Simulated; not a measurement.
# CH2O2Se: molecular dynamics, part 2 of 2

The plan is to follow the molecule's vibrations and see whether its bonds hold. The start is relaxed first. Runs: 40 steps of 4 fs under a Langevin thermostat at 400 K; 40 steps of 2 fs at constant energy, with velocities drawn for 50 K; 100 steps of 0.5 fs under a Langevin thermostat, set from 300 K to 600 K by a schedule. SMILES of the start: OC(O)=[Se].

RKS PBE/def2-SVP. Earlier steps stand in the parts before.

### Step 7. Positions and forces

Extended XYZ, with forces in eV/Å:

```xyz
6
time_fs=10.0 T=27 dE=0.0130
O     0.516    1.134   -0.442   -0.173   -0.038    0.016
C    -0.001   -0.016   -0.009    0.224    0.277   -0.049
O     0.485   -0.281    1.192   -0.135   -0.604    0.400
Se   -1.161   -1.050   -0.924   -0.159   -0.097   -0.091
H     0.058    1.291   -1.290    0.043    0.157   -0.286
H     0.077   -1.146    1.442    0.199    0.304    0.011
6
time_fs=20.0 T=19 dE=0.0170
O     0.511    1.133   -0.448    0.344    0.426    0.328
C     0.003   -0.007   -0.012   -0.246   -0.512    0.071
O     0.484   -0.289    1.200    0.116    0.086    0.034
Se   -1.162   -1.051   -0.924   -0.058   -0.008   -0.032
H     0.103    1.353   -1.307   -0.131   -0.211   -0.131
H     0.107   -1.152    1.485   -0.024    0.220   -0.270
6
time_fs=30.0 T=21 dE=0.0163
O     0.514    1.149   -0.446   -0.458   -0.650   -0.117
C     0.001   -0.019   -0.010    0.551    0.769    0.108
O     0.489   -0.287    1.204   -0.185   -0.003   -0.377
Se   -1.163   -1.051   -0.924   -0.057   -0.063   -0.053
H     0.114    1.256   -1.341    0.139    0.125    0.164
H     0.075   -1.146    1.421    0.010   -0.177    0.274
6
time_fs=40.0 T=8 dE=0.0242
O     0.505    1.141   -0.441    0.344    0.572   -0.363
C     0.021    0.001   -0.004   -0.898   -1.030   -0.347
O     0.486   -0.290    1.197    0.497    0.547    0.313
Se   -1.164   -1.052   -0.925    0.295    0.249    0.163
H     0.163    1.244   -1.360    0.004    0.008    0.251
H     0.086   -1.131    1.474   -0.242   -0.346   -0.017
6
time_fs=50.0 T=20 dE=0.0163
O     0.509    1.147   -0.442   -0.166   -0.561    0.148
C    -0.003   -0.025   -0.016    0.683    0.884    0.306
O     0.495   -0.284    1.204   -0.368   -0.096   -0.447
Se   -1.163   -1.051   -0.925   -0.170   -0.190   -0.126
H     0.164    1.284   -1.349   -0.072   -0.027    0.011
H     0.056   -1.123    1.465    0.093   -0.010    0.107
6
time_fs=60.0 T=38 dE=0.0077
O     0.510    1.133   -0.439    0.221    0.337    0.055
C     0.005   -0.011   -0.011   -0.226   -0.395    0.071
O     0.490   -0.281    1.195   -0.011   -0.273    0.385
Se   -1.163   -1.051   -0.925   -0.013    0.016   -0.004
H     0.107    1.297   -1.311   -0.081    0.026   -0.254
H     0.077   -1.126    1.498    0.109    0.288   -0.253
6
time_fs=70.0 T=38 dE=0.0066
O     0.515    1.135   -0.443   -0.078    0.074    0.030
C     0.005   -0.011   -0.003   -0.128   -0.020   -0.329
O     0.489   -0.280    1.198    0.001   -0.383    0.386
Se   -1.163   -1.052   -0.926    0.048    0.066    0.084
H     0.068    1.293   -1.300    0.046    0.062   -0.155
H     0.088   -1.144    1.454    0.111    0.201   -0.017
6
time_fs=80.0 T=28 dE=0.0122
O     0.514    1.143   -0.451   -0.239   -0.320    0.120
C    -0.002   -0.015   -0.011    0.465    0.341    0.335
O     0.491   -0.287    1.214   -0.163    0.286   -0.749
Se   -1.163   -1.051   -0.926   -0.035   -0.038    0.001
H     0.104    1.309   -1.331    0.063   -0.107    0.173
H     0.113   -1.158    1.444   -0.091   -0.161    0.120
```

Reading of run 2. The temperature starts at 50 K and averages 24 K in the second half, where it ranges from 7 to 45 K; a mean near half the start is what vibrations about a minimum give, since they share energy equally between motion and strain. The total energy strays from its start by at most 0.40 meV/atom, 18 % of the mean kinetic energy, which is poor: the step of 2 fs is too long for the fastest motion. The bonding pattern survives the run.

### Step 8. Run 3

100 steps of 0.5 fs under a Langevin thermostat, set from 300 K to 600 K by a schedule, from the relaxed start.

input.yaml reads:

```yaml
crystal:
  periodic: [false, false, false]
  atoms:
    - { symbol: O, position_ang: [0.510204, 1.139495, -0.443483] }
    - { symbol: C, position_ang: [0.004913, -0.012585, -0.009381] }
    - { symbol: O, position_ang: [0.488648, -0.285197, 1.200061] }
    - { symbol: Se, position_ang: [-1.162866, -1.051, -0.924847] }
    - { symbol: H, position_ang: [0.118998, 1.283375, -1.331202] }
    - { symbol: H, position_ang: [0.082302, -1.138289, 1.462552] }
basis:
  gaussian: { orbitals: def2-SVP }
hamiltonian:
  xc: pbe
md:
  timestep: 0.5
  n_steps: 100
  ensemble: nvt_langevin
  temperature: 300.0
  initial_velocities: maxwell_boltzmann
  seed: 517389
  friction: 0.001
  temperature_schedule:
    - { n_steps: 25, end_temperature: 300.0 }
    - { n_steps: 75, end_temperature: 600.0 }
scf:
  lower_state_search: "off"
```

Run with:

```
$ dft run input.yaml --threads 1 --pin off --max-ram 2048MiB --backend cpu --events-out ev --progress --plain --runs-dir out
```

The log of the run, cut to the lines that bear on the results:

```text
Warning: RAYON_NUM_THREADS=1 ignored (pool sized by the plan → 1); use --threads N
[...]
Functional definition: PBE
[...]
906 factors; their error is unknown
[...]
mean field -70486.22123835 eV, -2590.3208532328 hartree, gradient 6.2e-6 eV, S^2 0.000000; 0 other end points of the search recorded, 0 dependent functions left out
[...]
reference -70486.22126012 eV, -2590.3208540325 hartree; 29, 29 occupied and 55, 55 virtual orbitals, 906 factors
md step     0: t =     0.00 fs  T =   250.0 K (target 300.0 K)  F+E_penalty+E_count = -70486.22123835 eV  E_kin = 0.193890 eV  (16 SCF iters)
[...]
md step    12: t =     6.00 fs  T =   115.7 K (target 300.0 K)  F+E_penalty+E_count = -70486.12817932 eV  E_kin = 0.089707 eV  (22 SCF iters)
[...]
md step    24: t =    12.00 fs  T =    93.2 K (target 300.0 K)  F+E_penalty+E_count = -70486.11617660 eV  E_kin = 0.072320 eV  (23 SCF iters)
[...]
md step    36: t =    18.00 fs  T =   106.3 K (target 342.0 K)  F+E_penalty+E_count = -70486.11580919 eV  E_kin = 0.082437 eV  (23 SCF iters)
[...]
md step    48: t =    24.00 fs  T =   143.6 K (target 390.0 K)  F+E_penalty+E_count = -70486.15421851 eV  E_kin = 0.111337 eV  (22 SCF iters)
md step    49: t =    24.50 fs  T =   149.5 K (target 394.0 K)  F+E_penalty+E_count = -70486.15509541 eV  E_kin = 0.115927 eV  (22 SCF iters)
```

### Step 9. More of the same log: dynamics from the start

The log, continued, cut to the lines that bear on the results:

```text
md step    50: t =    25.00 fs  T =   154.7 K (target 398.0 K)  F+E_penalty+E_count = -70486.16098386 eV  E_kin = 0.119992 eV  (23 SCF iters)
[...]
md step    62: t =    31.00 fs  T =   194.2 K (target 446.0 K)  F+E_penalty+E_count = -70486.17997048 eV  E_kin = 0.150637 eV  (23 SCF iters)
[...]
md step    74: t =    37.00 fs  T =   111.3 K (target 494.0 K)  F+E_penalty+E_count = -70486.11615155 eV  E_kin = 0.086345 eV  (23 SCF iters)
[...]
md step    86: t =    43.00 fs  T =    89.9 K (target 542.0 K)  F+E_penalty+E_count = -70486.08298716 eV  E_kin = 0.069688 eV  (23 SCF iters)
[...]
md step    98: t =    49.00 fs  T =   188.6 K (target 590.0 K)  F+E_penalty+E_count = -70486.15314395 eV  E_kin = 0.146306 eV  (23 SCF iters)
[...]
md step    99: t =    49.50 fs  T =   195.2 K (target 594.0 K)  F+E_penalty+E_count = -70486.15658752 eV  E_kin = 0.151364 eV  (23 SCF iters)
[...]
md step   100: t =    50.00 fs  T =   193.0 K (target 598.0 K)  F+E_penalty+E_count = -70486.15178968 eV  E_kin = 0.149699 eV  (23 SCF iters)
Total energy: -70486.15181143 eV, -2590.3183018405 hartree
Atom 0 at     0.460952     1.128561    -0.387172 Å, force     0.826762     1.219694     0.050297 eV/Å
Atom 1 at    -0.012353    -0.016697     0.012427 Å, force    -1.417935    -1.075441    -0.146719 eV/Å
Atom 2 at     0.303286    -0.296313     1.271429 Å, force     0.378273    -0.395047     0.101104 eV/Å
Atom 3 at    -1.138178    -1.042046    -0.987582 Å, force     0.153902    -0.133817    -0.050641 eV/Å
Atom 4 at     0.122294     1.319132    -1.290446 Å, force    -0.023043    -0.284724     0.174834 eV/Å
Atom 5 at    -0.029135    -1.221230     1.431775 Å, force     0.082040     0.669335    -0.128876 eV/Å
Dipole moment:     0.157675     0.137764     0.088128 e Å
Checks for a lower state left out: stability, starts, cluster_reference, orbital_swaps, neighbouring_geometries, increment
```

Run time: 3.8 min. Hardware: 1 thread of Arm Neoverse N1, shared host; peak memory 0.11 GiB.

### Step 10. The trajectory

One step in 8; energies are changes from step 0:

```csv
time (fs),T (K),potential energy change (meV/atom)
0.0,250,0.0
4.0,183,7.3
8.0,115,16.0
12.0,93,17.5
16.0,72,21.0
20.0,89,18.9
24.0,144,11.2
28.0,199,6.9
32.0,189,8.5
36.0,141,14.0
40.0,102,20.4
44.0,133,17.9
48.0,162,15.0
50.0,193,11.6
```

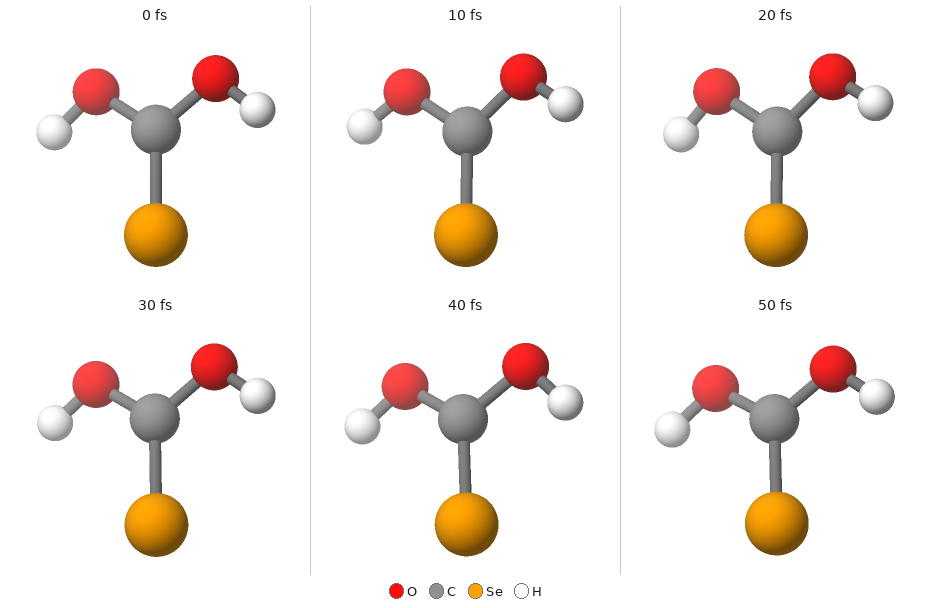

Six frames of the run, seen from a chosen angle. Sticks join atoms within a bonding distance in each frame.

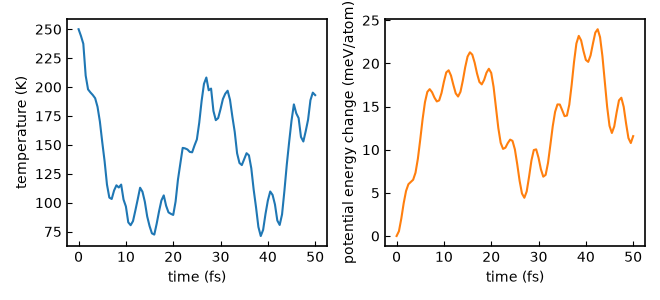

Time series of the run, each on its own scale.

### Step 11. Snapshots as a file

Extended XYZ, with forces in eV/Å:

```xyz
6
time_fs=6.0 T=116 dE=0.0931
O     0.522    1.132   -0.415    0.044    0.312    0.107
C    -0.039    0.008    0.017    0.089   -0.662   -0.690
O     0.483   -0.280    1.188   -0.018   -0.756    1.702
Se   -1.160   -1.054   -0.934   -0.119    0.181    0.087
H     0.201    1.291   -1.321   -0.201   -0.037   -0.205
H     0.092   -1.105    1.609    0.205    0.963   -1.002
6
time_fs=12.5 T=103 dE=0.0992
O     0.527    1.132   -0.390   -0.473    0.154   -0.426
C    -0.080    0.013    0.025    1.359   -0.065   -0.153
O     0.479   -0.269    1.199   -0.201    0.296    0.421
Se   -1.159   -1.058   -0.943   -0.307    0.134    0.071
H     0.232    1.288   -1.312   -0.086    0.014    0.032
H     0.038   -1.042    1.579   -0.293   -0.532    0.056
6
time_fs=19.0 T=92 dE=0.1135
O     0.520    1.131   -0.374   -0.403    0.457   -0.924
C    -0.076    0.012    0.022    1.449    0.082    0.229
O     0.464   -0.263    1.224   -0.580    0.378   -0.466
Se   -1.158   -1.058   -0.952   -0.157    0.183    0.181
H     0.230    1.298   -1.302    0.020   -0.017    0.275
H    -0.049   -1.026    1.495   -0.329   -1.083    0.705
6
time_fs=25.0 T=155 dE=0.0603
O     0.506    1.137   -0.374    0.439    0.766    0.032
C    -0.034    0.010    0.025   -0.232   -0.892   -0.118
O     0.430   -0.264    1.243   -1.042   -1.318    0.485
Se   -1.158   -1.058   -0.959    0.310    0.410    0.407
H     0.203    1.323   -1.276   -0.234   -0.019   -0.443
H    -0.071   -1.101    1.523    0.760    1.053   -0.363
6
time_fs=31.0 T=194 dE=0.0413
O     0.498    1.159   -0.382   -0.029   -0.230    0.021
C     0.004   -0.013    0.029   -1.026   -0.216   -0.773
O     0.386   -0.279    1.266    0.571    0.555    0.123
Se   -1.156   -1.056   -0.964    0.631    0.448    0.433
H     0.132    1.327   -1.285    0.095   -0.238    0.343
H    -0.003   -1.124    1.545   -0.242   -0.319   -0.148
6
time_fs=37.5 T=96 dE=0.1210
O     0.494    1.180   -0.387   -0.714   -1.686    0.169
C     0.014   -0.042    0.016   -0.483    1.163    0.085
O     0.348   -0.287    1.290    0.812    1.397   -1.032
Se   -1.151   -1.054   -0.971    0.596    0.226    0.226
H     0.052    1.273   -1.270    0.341    0.140    0.255
H     0.020   -1.160    1.488   -0.552   -1.240    0.297
6
time_fs=44.0 T=133 dE=0.1075
O     0.477    1.165   -0.389   -0.005   -1.105    0.820
C     0.008   -0.040    0.006   -0.560    0.806    0.601
O     0.323   -0.289    1.294   -0.071   -1.017   -0.944
Se   -1.146   -1.048   -0.979    0.403   -0.017    0.048
H     0.058    1.276   -1.258   -0.060    0.223   -0.543
H    -0.007   -1.235    1.425    0.293    1.111    0.019
6
time_fs=50.0 T=193 dE=0.0694
O     0.461    1.129   -0.387    0.827    1.220    0.050
C    -0.012   -0.017    0.012   -1.418   -1.075   -0.147
O     0.303   -0.296    1.271    0.378   -0.395    0.101
Se   -1.138   -1.042   -0.988    0.154   -0.134   -0.051
H     0.122    1.319   -1.290   -0.023   -0.285    0.175
H    -0.029   -1.221    1.432    0.082    0.669   -0.129
```

Reading of run 3. Under a schedule from 300 to 600 K over 50 fs, the atoms average 176 K over the last tenth of the run. Such a rate, of order 10^16 K/s, is far beyond any furnace or quench, and the atoms lag the set-point. The bonds all hold.

### Step 12. Outcome

The summary covers parts 1 to 2.

| quantity | value |
| --- | --- |
| relaxation of the start | 6 moves, 0.919 eV lower |
| run 1: length | 40 steps of 4 fs |
| run 1: temperature, first and last step | 333 and 2207 K |
| run 1: temperature, second half | mean 7525 K, from 1837 to 19011 K |
| run 1: potential energy, second half | +1765 meV/atom from this run's first step |
| run 1: bonds formed or broken | 7 |
| run 2: length | 40 steps of 2 fs |
| run 2: temperature, first and last step | 50 and 28 K |
| run 2: temperature, second half | mean 24 K, from 7 to 45 K |
| run 2: potential energy, second half | +2 meV/atom from this run's first step |
| run 2: largest change of the total energy | 0.40 meV/atom |
| run 2: bonds formed or broken | 0 |
| run 3: length | 100 steps of 0.5 fs |
| run 3: temperature, first and last step | 250 and 193 K |
| run 3: temperature, second half | mean 149 K, from 71 to 208 K |
| run 3: potential energy, second half | +14 meV/atom from this run's first step |
| run 3: bonds formed or broken | 0 |

What this shows: Mean temperatures of the second halves: none that means anything (unstable run), 24 K, 149 K. Bonds changed in run 1 (an artefact of the unstable or too long step). Averages from a run of 50 fs with 6 atoms are rough. The nuclei move classically, without zero-point motion, which matters most for hydrogen.
